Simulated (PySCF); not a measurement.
# C4H10O (2-methyl-1-propanol): levels of theory compared

We compute a comparison of 6 runs (HF/STO-3G, HF/def2-SVP, B3LYP/6-31G*, PBE0/def2-SVP, SVWN5/def2-SVP) of C4H10O (2-methyl-1-propanol). The job is set up through a Python script.

The calculation is run with PySCF 2.14.0.

## 1. The structure to begin with

C4H10O: 15 atoms, total charge 0, spin state singlet. SMILES: `CC(C)CO`. Geometry: relaxed at PBE0-D4/def2-TZVP.

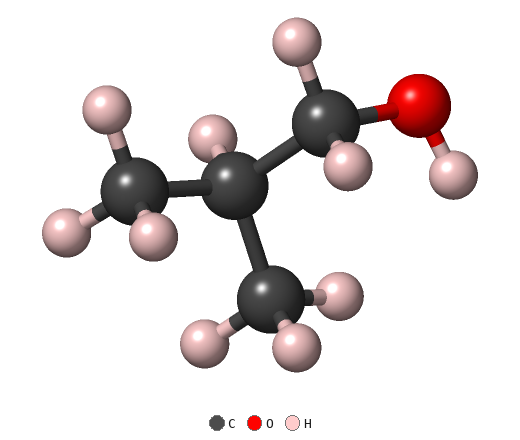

The structure, seen from a chosen angle (carbon dark grey, oxygen red, hydrogen pink).

## 2. Energy and gradient at HF/STO-3G (run 1)

File input.py:

```python
# CC(C)CO
import pyscf.grad
from pyscf import gto, scf

mol = gto.Mole()
mol.atom = '''
C     -1.690171    -0.175934     2.080966
C      0.651389     0.233192     0.464684
C      2.133123    -2.209090     0.148910
C     -0.023244     1.298809    -2.121029
O     -1.223787     3.677974    -2.037692
H     -2.706277     1.589071     2.429999
H     -1.192795    -0.958091     3.925906
H     -2.990303    -1.504978     1.170118
H      1.859302     1.631967     1.403311
H      3.838979    -1.919017    -0.979445
H      0.989083    -3.650195    -0.796898
H      2.707978    -2.973673     1.978165
H      1.700376     1.580567    -3.224440
H     -1.189016    -0.086738    -3.148473
H     -2.864636     3.465947    -1.294084
'''
mol.charge = 0
mol.verbose = 4
mol.basis = 'sto-3g'
mol.max_memory = 1860
mol.spin = 0
mol.unit = 'bohr'
mol.build()

hf = scf.RHF(mol)
hf.conv_tol = 1e-10
hf.kernel()
if not hf.converged:
    hf = hf.newton().run(hf.mo_coeff, hf.mo_occ)

energy = hf.e_tot
print('E = %.10f Eh' % energy)
grad = hf.Gradients().kernel()
hf.analyze()
```

Run with:

```
$ OMP_NUM_THREADS=1 python input.py
```

Standard output:

```text
PySCF version 2.14.0

[... 81 lines left out ...]
Total Energy =                        -229.288296693201119
[... 3 lines left out ...]
Two-electron Coulomb Energy =          306.358065963965373
[... 5 lines left out ...]
MO #3   energy= -11.0531253814899  occ= 2
[... 3 lines left out ...]
MO #7   energy= -1.04486487476115  occ= 2
[... 3 lines left out ...]
MO #11  energy= -0.640317845413881 occ= 2
[... 3 lines left out ...]
MO #15  energy= -0.513232251110867 occ= 2
[... 3 lines left out ...]
MO #19  energy= -0.436624107028429 occ= 2
[... 3 lines left out ...]
MO #23  energy= 0.591459962176671  occ= 0
[... 3 lines left out ...]
MO #27  energy= 0.702773508340025  occ= 0
[... 3 lines left out ...]
MO #31  energy= 0.765468495786758  occ= 0
[... 3 lines left out ...]
MO #35  energy= 0.822787077829673  occ= 0
[... 14 lines left out ...]
pop of  2 C 2px           1.02995
pop of  2 C 2py           1.00985
pop of  2 C 2pz           1.04222
pop of  3 C 1s            1.99982
pop of  3 C 2s            1.03847
pop of  3 C 2px           1.01316
pop of  3 C 2py           0.89562
pop of  3 C 2pz           1.01114
pop of  4 O 1s            1.99990
pop of  4 O 2s            1.68705
pop of  4 O 2px           1.28381
pop of  4 O 2py           1.40335
pop of  4 O 2pz           1.85179
pop of  5 H 1s            0.97105
pop of  6 H 1s            0.96594
pop of  7 H 1s            0.97173
pop of  8 H 1s            0.97158
pop of  9 H 1s            0.96789
pop of  10 H 1s           0.97063
pop of  11 H 1s           0.96785
pop of  12 H 1s           0.96793
pop of  13 H 1s           0.98663
pop of  14 H 1s           0.86842
 ** Mulliken atomic charges  **
charge of    0C =     -0.10490
charge of    1C =     -0.00091
charge of    2C =     -0.10046
charge of    3C =      0.04179
charge of    4O =     -0.22589
charge of    5H =      0.02895
charge of    6H =      0.03406
charge of    7H =      0.02827
charge of    8H =      0.02842
charge of    9H =      0.03211
charge of   10H =      0.02937
charge of   11H =      0.03215
charge of   12H =      0.03207
charge of   13H =      0.01337
charge of   14H =      0.13158
Dipole moment(X, Y, Z, Debye): -0.54681, -1.25787,  0.61639
```

Run time: 7.8 s. Hardware: 1 thread of Intel Xeon at 2.50GHz (Skylake/Cascade Lake), shared host; peak memory 0.12 GiB.

## 3. Energy and forces at HF/def2-SVP (run 2)

File calc.py:

```python
from pyscf import gto

system = gto.Mole()
system.atom = [
    ('C', (-0.894400, -0.093100, 1.101200)),
    ('C', (0.344700, 0.123400, 0.245900)),
    ('C', (1.128800, -1.169000, 0.078800)),
    ('C', (-0.012300, 0.687300, -1.122400)),
    ('O', (-0.647600, 1.946300, -1.078300)),
    ('H', (-1.432100, 0.840900, 1.285900)),
    ('H', (-0.631200, -0.507000, 2.077500)),
    ('H', (-1.582400, -0.796400, 0.619200)),
    ('H', (0.983900, 0.863600, 0.742600)),
    ('H', (2.031500, -1.015500, -0.518300)),
    ('H', (0.523400, -1.931600, -0.421700)),
    ('H', (1.433000, -1.573600, 1.046800)),
    ('H', (0.899800, 0.836400, -1.706300)),
    ('H', (-0.629200, -0.045900, -1.666100)),
    ('H', (-1.515900, 1.834100, -0.684800)),
]
system.verbose = 4
system.basis = 'def2-svp'
system.max_memory = 1860
system.build()

myscf = system.RHF()
myscf.conv_tol = 1e-10
myscf.kernel()
if not myscf.converged:
    myscf = myscf.newton().run(myscf.mo_coeff, myscf.mo_occ)

energy = myscf.e_tot
print('Final energy', energy)
grad = myscf.nuc_grad_method().kernel()
myscf.analyze()
```

Run with:

```
$ OMP_NUM_THREADS=1 python calc.py
```

Standard output:

```text
PySCF version 2.14.0

[... 87 lines left out ...]
Two-electron Coulomb Energy =          305.280856819660244
[... 12 lines left out ...]
MO #10  energy= -0.774268739166851 occ= 2
[... 10 lines left out ...]
MO #21  energy= -0.428530003582953 occ= 2
[... 10 lines left out ...]
MO #32  energy= 0.374816047584087  occ= 0
[... 10 lines left out ...]
MO #43  energy= 0.826415902850355  occ= 0
[... 10 lines left out ...]
MO #54  energy= 0.949945660757139  occ= 0
[... 10 lines left out ...]
MO #65  energy= 1.41957951088891   occ= 0
[... 10 lines left out ...]
MO #76  energy= 1.90607480197157   occ= 0
[... 10 lines left out ...]
MO #87  energy= 2.20247308012909   occ= 0
[... 10 lines left out ...]
MO #98  energy= 2.62451378129561   occ= 0
[... 10 lines left out ...]
MO #109 energy= 3.19985275223153   occ= 0
[... 10 lines left out ...]
MO #120 energy= 4.19652315569873   occ= 0
[... 99 lines left out ...]
pop of  10 H 2px          0.00043
pop of  10 H 2py          0.00098
pop of  10 H 2pz          0.00037
pop of  11 H 1s           0.91269
pop of  11 H 2s           0.00730
pop of  11 H 2px          0.00020
pop of  11 H 2py          0.00032
pop of  11 H 2pz          0.00125
pop of  12 H 1s           0.90886
pop of  12 H 2s           0.00905
pop of  12 H 2px          0.00127
pop of  12 H 2py          0.00025
pop of  12 H 2pz          0.00073
pop of  13 H 1s           0.93995
pop of  13 H 2s           0.00757
pop of  13 H 2px          0.00072
pop of  13 H 2py          0.00086
pop of  13 H 2pz          0.00071
pop of  14 H 1s           0.66917
pop of  14 H 2s           0.01396
pop of  14 H 2px          0.00250
pop of  14 H 2py          0.00102
pop of  14 H 2pz          0.00208
 ** Mulliken atomic charges  **
charge of    0C =     -0.24068
charge of    1C =     -0.02573
charge of    2C =     -0.23793
charge of    3C =      0.10767
charge of    4O =     -0.55518
charge of    5H =      0.06992
charge of    6H =      0.08006
charge of    7H =      0.06839
charge of    8H =      0.06759
charge of    9H =      0.07574
charge of   10H =      0.07061
charge of   11H =      0.07823
charge of   12H =      0.07984
charge of   13H =      0.05019
charge of   14H =      0.31127
Dipole moment(X, Y, Z, Debye): -0.56251, -1.54490,  0.77068
```

Run time: 47 s. Hardware: 1 thread of Intel Xeon at 2.50GHz (Skylake/Cascade Lake), shared host; peak memory 0.32 GiB.

Runs 3 to 5 aren't shown in full; the table further down has their settings and results.

## 4. Energy and forces at SVWN5/def2-SVP (run 6)

File start.xyz:

```xyz
15
C4H10O
C     -0.894400    -0.093100     1.101200
C      0.344700     0.123400     0.245900
C      1.128800    -1.169000     0.078800
C     -0.012300     0.687300    -1.122400
O     -0.647600     1.946300    -1.078300
H     -1.432100     0.840900     1.285900
H     -0.631200    -0.507000     2.077500
H     -1.582400    -0.796400     0.619200
H      0.983900     0.863600     0.742600
H      2.031500    -1.015500    -0.518300
H      0.523400    -1.931600    -0.421700
H      1.433000    -1.573600     1.046800
H      0.899800     0.836400    -1.706300
H     -0.629200    -0.045900    -1.666100
H     -1.515900     1.834100    -0.684800
```

File job.py:

```python
# CC(C)CO
import pyscf.grad
from pyscf import gto, dft

mol = gto.Mole()
mol.atom = 'start.xyz'
mol.verbose = 3
mol.charge = 0
mol.max_memory = 1860
mol.basis = 'def2-svp'
mol.build()

myscf = dft.RKS(mol)
myscf.xc = 'svwn'
myscf.conv_tol = 1e-10
myscf.grids.level = 5
myscf.kernel()
if not myscf.converged:
    myscf = myscf.newton().run(myscf.mo_coeff, myscf.mo_occ)

e_tot = myscf.e_tot
print(f'total energy: {e_tot:.8f} hartree')
grad = myscf.Gradients().kernel()
myscf.analyze()
```

Run with:

```
$ OMP_NUM_THREADS=1 python job.py
```

Standard output:

```text
converged SCF energy = -231.445840404274
[... 19 lines left out ...]
MO #10  energy= -0.504945980904257 occ= 2
[... 10 lines left out ...]
MO #21  energy= -0.216675473749133 occ= 2
[... 10 lines left out ...]
MO #32  energy= 0.17584657882958   occ= 0
[... 10 lines left out ...]
MO #43  energy= 0.549459757556178  occ= 0
[... 10 lines left out ...]
MO #54  energy= 0.656811219358194  occ= 0
[... 10 lines left out ...]
MO #65  energy= 1.09365382654118   occ= 0
[... 10 lines left out ...]
MO #76  energy= 1.56130833524217   occ= 0
[... 10 lines left out ...]
MO #87  energy= 1.83771317680886   occ= 0
[... 10 lines left out ...]
MO #98  energy= 2.22434212668852   occ= 0
[... 10 lines left out ...]
MO #109 energy= 2.76232279499035   occ= 0
[... 10 lines left out ...]
MO #120 energy= 3.68878573297495   occ= 0
[... 16 lines left out ...]
Dipole moment(X, Y, Z, Debye): -0.59958, -1.22177,  0.72114
```

It took 92 s on 1 thread of Intel Xeon at 2.50GHz (Skylake/Cascade Lake), shared host; peak memory 0.73 GiB.

## 5. The series

```csv
run,level,integration grid,Cartesian functions,energy (Eh),dipole moment (D),HOMO energy (eV),LUMO energy (eV),wall time
1,HF/STO-3G,–,no,-229.288297,1.50,-9.29,15.57,7.8 s
2,HF/def2-SVP,–,no,-231.981012,1.82,-11.66,4.54,47 s
3,B3LYP/6-31G* (spherical functions),5,no,-233.658035,1.62,-7.06,1.97,1.7 min
4,B3LYP/6-31G* (Cartesian functions),5,yes,-233.662154,1.63,-7.07,1.95,1.8 min
5,PBE0/def2-SVP,5,no,-233.218614,1.60,-7.51,1.59,2.6 min
6,SVWN5/def2-SVP,5,no,-231.445840,1.54,-5.90,0.50,92 s
```

## 6. Outcome

| quantity | value |
| --- | --- |
| run 6: total energy | -231.44584 Eh |
| run 6: dipole moment | 1.54 D |
| run 6: HOMO energy | -5.90 eV |
| run 6: LUMO energy | 0.50 eV |
| run 6: HOMO–LUMO gap | 6.39 eV |
| run 6: largest force on an atom | 1.306 eV/Å |

In words: The dipole moment runs from 1.50 D (HF/STO-3G) to 1.82 D (HF/def2-SVP). Basis or surroundings differ between these two runs. The HOMO–LUMO gap runs from 6.39 eV (SVWN5/def2-SVP) to 24.87 eV (HF/STO-3G). Totals of different functionals can't be ranked against each other. All runs together took 8.5 min, the longest 2.6 min.
